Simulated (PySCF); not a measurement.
## Core-level calculation of C5H8Si

- system: C5H8Si
- method: delta-SCF UKS PBE0, pcX-2 on the ionised atom, pcseg-1 elsewhere, spin-free X2C (PySCF 2.14.0)

Figures and captions count atoms from 1; the log counts them from 0 in places.

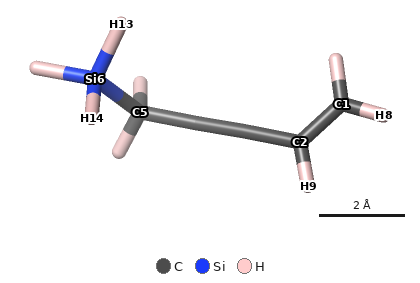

Fig. 1: The structure (stick view, seen at a tilt; atoms are numbered from 1 in the order of the input). Bond lengths as drawn: C–C 1.22 to 1.45 Å, C–H 1.09 to 1.10 Å, C–Si 1.90 Å and H–Si 1.49 to 1.50 Å.

**The input**
```
{"job": {"kind": "xps", "xc": "PBE0"}, "charge": 0, "multiplicity": 1}
C      3.096953     0.927260    -0.274481
C      2.290191     0.704254     0.774119
C      1.050116     0.011006     0.715198
C     -0.010196    -0.586762     0.696930
C     -1.301086    -1.239621     0.641838
Si    -2.658388    -0.037518     0.064867
H      2.840114     0.575977    -1.277004
H      4.036989     1.469342    -0.149766
H      2.585544     1.075548     1.763425
H     -1.586699    -1.637918     1.630798
H     -1.280973    -2.096425    -0.053975
H     -3.967912    -0.758979     0.022074
H     -2.330603     0.472113    -1.298430
H     -2.756135     1.106297     1.017704
```

The first line tells a small driver script what to run in PySCF; the rest is the geometry in Å.

Launched with:
```bash
OMP_NUM_THREADS=1 python <driver script> task.json out
```

**Output**
```
ground state, core basis on atom 0 (C), 159 functions
  cycle   1  E = -484.94318256  |g| = 3.22e-01
  cycle   2  E = -484.94777471  |g| = 2.94e-01
  cycle   3  E = -484.97078172  |g| = 8.36e-02
  cycle   4  E = -484.97202892  |g| = 4.80e-02
  cycle   5  E = -484.97261802  |g| = 8.28e-03
  cycle   6  E = -484.97263061  |g| = 3.99e-03
  cycle   7  E = -484.97263557  |g| = 5.14e-04
  cycle   8  E = -484.97263659  |g| = 1.31e-04
  E(ground) = -484.97275870 Eh
hole in C 1s of atom 0
  cycle   1  E = -473.74491053  |g| = 1.51e+00
  cycle   2  E = -472.90766709  |g| = 1.84e+00
[... 91 cycles left out ...]
  cycle  10  E = -417.26014152  |g| = 2.83e-04
  E(ion) = -417.26024307 Eh   <S^2> = 0.7520   hole on atom = 1.000   binding energy = 1844.306 eV
hole in Si 2p of atom 5
  cycle   1  E = -480.78760455  |g| = 1.22e+00
  cycle   2  E = -480.72689819  |g| = 9.88e-01
  cycle   3  E = -481.06032133  |g| = 3.09e-01
  cycle   4  E = -481.09978026  |g| = 1.96e-01
  cycle   5  E = -481.11783309  |g| = 5.17e-02
  cycle   6  E = -481.11922456  |g| = 1.24e-02
  cycle   7  E = -481.11929611  |g| = 4.88e-03
  cycle   8  E = -481.11930962  |g| = 1.29e-03
  cycle   9  E = -481.11931096  |g| = 3.86e-04
  E(ion) = -481.11941090 Eh   <S^2> = 0.7534   hole on atom = 1.002   binding energy = 106.610 eV
  2p3/2 = 106.397 eV   2p1/2 = 107.013 eV
```

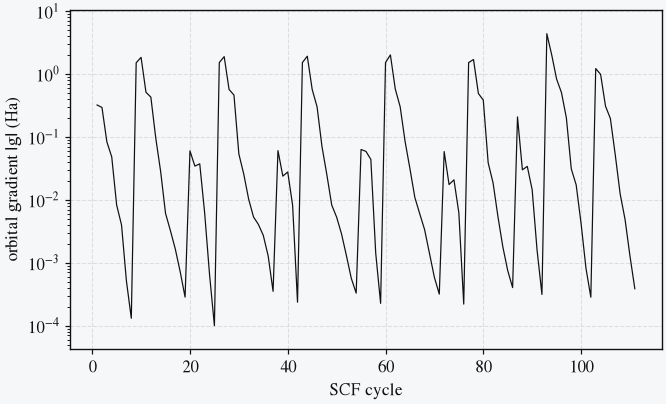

Fig. 2: Convergence of the self-consistent field: orbital gradient |g| against the SCF cycle. All cycles printed in the log are drawn one after another.

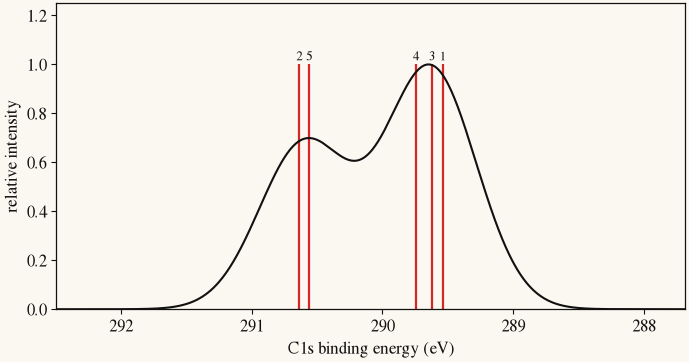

Fig. 3: C1s binding energies by ΔSCF of the atoms computed, labelled by atom number, with a Gaussian envelope of 0.8 eV full width. They run from 289.54 eV (atom 1) to 290.64 eV (atom 2).

**Key numbers**

```csv
quantity,value
outcome,converged
hardware,"1 CPU thread, shared host"
wall time,39 s
peak memory,0.65 GiB
```

Hardware used: one thread of Intel Xeon 6975P-C. The machine was shared with other jobs.
